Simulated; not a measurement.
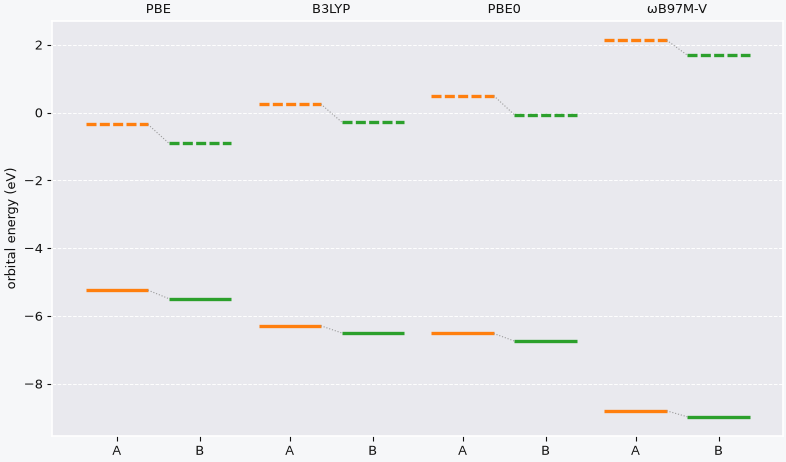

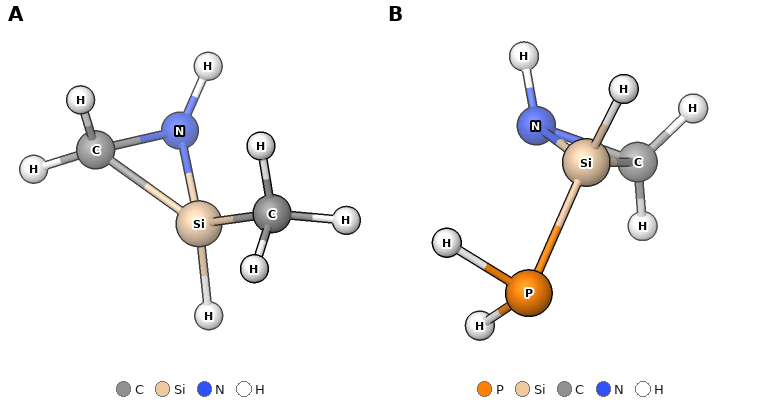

One change: A, C₂H₇NSi (SMILES C[Si@H]1CN1), becomes B, CH₆NPSi (SMILES P[Si@H]1CN1). CH₃ on Si is replaced by PH₂. HOMO (solid) and LUMO (dashed) computed in def2-TZVPP at PBE0-D4/def2-TZVP geometries, both minima by their frequencies, gas phase. Empty levels above zero depend strongly on the basis.

What does the change do to HOMO and LUMO?

PBE: the HOMO falls by 0.25 eV, the LUMO falls by 0.55 eV, and the separation goes from 4.89 to 4.59 eV. B3LYP: the HOMO falls by 0.21 eV, the LUMO falls by 0.53 eV, and the separation goes from 6.54 to 6.22 eV. PBE0: the HOMO falls by 0.22 eV, the LUMO falls by 0.57 eV, and the separation goes from 7.01 to 6.67 eV. ωB97M-V: the HOMO falls by 0.18 eV, the LUMO falls by 0.44 eV, and the separation goes from 10.93 to 10.66 eV.

Do the functionals agree on the effect?

They agree on the direction for both levels; the HOMO shift lies between −0.25 and −0.18 eV and the LUMO shift between −0.57 and −0.44 eV, while the separations themselves differ by up to 6.1 eV between functionals.
